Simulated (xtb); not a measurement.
# Frequency calculation, with input and output: C5H5ClF2OZr (part 1 of 2)

C5H5ClF2OZr, computed with GFN2-xTB (xtb 6.7.1 later snapshot).

The geometry was optimised with GFN2-xTB.

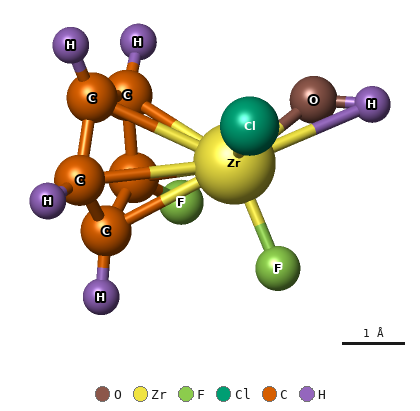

**Figure 1.** The input geometry (ball-and-stick view, seen at an oblique angle). Sticks mark near contacts.

Key numbers:

- outcome: converged
- electrons treated: 56
- total energy: −33.188216 hartree
- dispersion energy: −0.012861 hartree
- basis functions: 57
- HOMO: −10.98 eV
- LUMO: −7.65 eV
- zero-point energy: 0.084704 hartree
- dipole moment: 2.41 D
- wavenumbers, lowest and highest: 20 and 3550 cm⁻¹
- hardware: 1 thread of Arm Neoverse V1, 24 GiB of memory available, shared host
- wall time: 0.79 s
- peak memory: 0.072 GiB

Input file (start.xyz):
```
15

O     -1.27698    -2.00210     1.02238
Zr    -0.44410    -1.01481    -0.30838
F      0.66479    -2.22422    -1.18818
Cl    -2.12900    -0.79704    -1.84666
C     -0.56407     1.52570     0.02118
C      0.38982     1.33310    -1.00194
C      1.44518     0.53722    -0.49619
C      1.12202     0.27134     0.85099
F      1.72598    -0.71359     1.60084
C     -0.12360     0.84920     1.18806
H     -1.57925    -2.91738     0.97536
H     -1.41611     2.19240    -0.03268
H      0.37986     1.82021    -1.96958
H      2.36861     0.26293    -0.99368
H     -0.56315     0.87705     2.17858
```

File xtb.inp:
```
$hess
   step=0.0002
$end
```

Launched with:
```bash
xtb --input xtb.inp --hess --gfn2 --chrg 0 -- start.xyz > out.txt
```

The program's output:
```
* xtb version 6.7.1
   ID    Z sym.   atoms
    1    8 O      1
    2   40 Zr     2
    3    9 F      3, 9
    4   17 Cl     4
    5    6 C      5-8, 10
    6    1 H      11-15

           -------------------------------------------------
          |                Calculation Setup                |
           -------------------------------------------------

          program call               : xtb --input xtb.inp --hess --gfn2 --chrg 0 -- start.xyz
          coordinate file            : start.xyz
          omp threads                :                     1

           -------------------------------------------------
          |                 G F N 2 - x T B                 |
           -------------------------------------------------

      * Hamiltonian:
        H0-scaling (s, p, d)           1.850000    2.230000    2.230000
        zeta-weighting                 0.500000
      * Dispersion:
        s8                             2.700000
        a1                             0.520000
        a2                             5.000000
        s9                             5.000000
      * Repulsion:
        kExp                           1.500000    1.000000
        rExp                           1.000000
      * Coulomb:
        alpha                          2.000000
        third order                    shell-resolved
        anisotropic                    true
        a3                             3.000000
        a5                             4.000000
        cn-shift                       1.200000
        cn-exp                         4.000000
        max-rad                        5.000000

          ...................................................
          :                      SETUP                      :
          :.................................................:
          :  # basis functions                  57          :
          :  # atomic orbitals                  55          :
          :  # shells                           27          :
          :  # electrons                        56          :
          :  max. iterations                   250          :
          :  Hamiltonian                  GFN2-xTB          :
          :  restarted?                      false          :
          :  GBSA solvation                  false          :
          :  PC potential                    false          :
          :  electronic temp.          300.0000000     K    :
          :  accuracy                    1.0000000          :
          :  -> integral cutoff          0.2500000E+02      :
          :  -> integral neglect         0.1000000E-07      :
          :  -> SCF convergence          0.1000000E-05 Eh   :
          :  -> wf. convergence          0.1000000E-03 e    :
          :  Broyden damping             0.4000000          :
          :  net charge                          0          :
          :  unpaired electrons                  0          :
          ...................................................

 iter      E             dE          RMSdq      gap      omega  full diag
   1    -33.3209390 -0.333209E+02  0.602E+00    1.31       0.0  T
   2    -33.4566522 -0.135713E+00  0.360E+00    3.99       1.0  T
   3    -33.4688033 -0.121511E-01  0.219E+00    3.46       1.0  T
   4    -33.4648365  0.396684E-02  0.793E-01    3.25       1.0  T
   5    -33.4701694 -0.533292E-02  0.329E-01    3.24       1.0  T
   6    -33.4703499 -0.180479E-03  0.134E-01    3.35       1.0  T
   7    -33.4704308 -0.809011E-04  0.746E-02    3.34       1.0  T
   8    -33.4704414 -0.105734E-04  0.532E-02    3.32       1.0  T
   9    -33.4704501 -0.876908E-05  0.318E-02    3.33       1.0  T
  10    -33.4704553 -0.518133E-05  0.175E-02    3.33       1.5  T
  11    -33.4704560 -0.695064E-06  0.840E-03    3.33       3.1  T
  12    -33.4704561 -0.120309E-06  0.393E-03    3.33       6.6  T
  13    -33.4704562 -0.480915E-07  0.156E-03    3.33      16.6  T
  14    -33.4704562 -0.178478E-08  0.485E-04    3.33      53.2  T
  15    -33.4704562 -0.665068E-09  0.296E-04    3.33      87.1  T

   *** convergence criteria satisfied after 15 iterations ***

         #    Occupation            Energy/Eh            Energy/eV
      -------------------------------------------------------------
         1        2.0000           -1.0736676             -29.2160
       ...           ...                  ...                  ...
        22        2.0000           -0.4610475             -12.5457
        23        2.0000           -0.4525819             -12.3154
        24        2.0000           -0.4369494             -11.8900
        25        2.0000           -0.4290122             -11.6740
        26        2.0000           -0.4278394             -11.6421
        27        2.0000           -0.4123999             -11.2220
        28        2.0000           -0.4035078             -10.9800 (HOMO)
        29                         -0.2812158              -7.6523 (LUMO)
        30                         -0.2789245              -7.5899
        31                         -0.2745032              -7.4696
        32                         -0.2445907              -6.6557
        33                         -0.2111755              -5.7464
       ...                                ...                  ...
        55                          1.3445521              36.5871
      -------------------------------------------------------------
                  HL-Gap            0.1222920 Eh            3.3277 eV
             Fermi-level           -0.3423618 Eh           -9.3161 eV

 SCC (total)                   0 d,  0 h,  0 min,  0.015 sec
 SCC setup                      ...        0 min,  0.000 sec (  0.524%)
 Dispersion                     ...        0 min,  0.000 sec (  0.450%)
 classical contributions        ...        0 min,  0.000 sec (  0.078%)
 integral evaluation            ...        0 min,  0.002 sec ( 12.239%)
 iterations                     ...        0 min,  0.009 sec ( 61.288%)
 molecular gradient             ...        0 min,  0.004 sec ( 24.774%)
 printout                       ...        0 min,  0.000 sec (  0.564%)

         :::::::::::::::::::::::::::::::::::::::::::::::::::::
         ::                     SUMMARY                     ::
         :::::::::::::::::::::::::::::::::::::::::::::::::::::
         :: total energy             -33.188215958705 Eh    ::
         :: gradient norm              0.000058462113 Eh/a0 ::
         :: HOMO-LUMO gap              3.327735714499 eV    ::
         ::.................................................::
         :: SCC energy               -33.470393322951 Eh    ::
         :: -> isotropic ES            0.102215525469 Eh    ::
         :: -> anisotropic ES         -0.005757900981 Eh    ::
         :: -> anisotropic XC          0.000201093551 Eh    ::
         :: -> dispersion             -0.012860797970 Eh    ::
         :: repulsion energy           0.282177364246 Eh    ::
         :: add. restraining           0.000000000000 Eh    ::
         :: total charge              -0.000000000000 e     ::
         :::::::::::::::::::::::::::::::::::::::::::::::::::::

           -------------------------------------------------
          |                Numerical Hessian                |
           -------------------------------------------------
step length          :   0.00020
SCC accuracy         :   0.30000
Hessian scale factor :   1.00000
frozen atoms in %    :   0.00000    0
RMS gradient         :   0.00006
estimated CPU  time      0.01 min

writing file <hessian>, containing the non-mass-weighted Hessian matrix in atomic units (Eₕ/Bohr²).

 projected vibrational frequencies (cm⁻¹)
eigval :       -0.00    -0.00    -0.00     0.00     0.00     0.00
eigval :       20.16    73.44    84.81    89.12   105.92   136.84
eigval :      149.04   208.16   225.50   261.11   337.24   356.45
eigval :      387.46   419.36   524.65   559.77   572.16   592.80
eigval :      617.05   702.68   725.72   743.02   778.98   811.46
eigval :      925.17  1014.57  1029.21  1066.70  1163.03  1224.82
eigval :     1358.89  1363.45  1398.21  1421.86  3035.96  3038.05
eigval :     3048.59  3059.07  3550.11
           -------------------------------------------------
          |                Property Printout                |
           -------------------------------------------------

    * Orbital Energies and Occupations

         #    Occupation            Energy/Eh            Energy/eV
      -------------------------------------------------------------
         1        2.0000           -1.0736679             -29.2160
       ...           ...                  ...                  ...
        16        2.0000           -0.4982895             -13.5591
        17        2.0000           -0.4931798             -13.4201
        18        2.0000           -0.4923698             -13.3981
        19        2.0000           -0.4893938             -13.3171
        20        2.0000           -0.4887879             -13.3006
        21        2.0000           -0.4775667             -12.9953
        22        2.0000           -0.4610492             -12.5458
        23        2.0000           -0.4525842             -12.3154
        24        2.0000           -0.4369501             -11.8900
        25        2.0000           -0.4290125             -11.6740
        26        2.0000           -0.4278397             -11.6421
        27        2.0000           -0.4123987             -11.2219
        28        2.0000           -0.4035064             -10.9800 (HOMO)
        29                         -0.2812160              -7.6523 (LUMO)
        30                         -0.2789248              -7.5899
        31                         -0.2745035              -7.4696
        32                         -0.2445905              -6.6556
        33                         -0.2111756              -5.7464
        34                         -0.2041990              -5.5565
        35                         -0.1994023              -5.4260
        36                          0.0000209               0.0006
        37                          0.0468073               1.2737
        38                          0.0580252               1.5789
        39                          0.0581151               1.5814
       ...                                ...                  ...
        55                          1.3445516              36.5871
      -------------------------------------------------------------
                  HL-Gap            0.1222904 Eh            3.3277 eV
             Fermi-level           -0.3423612 Eh           -9.3161 eV
```
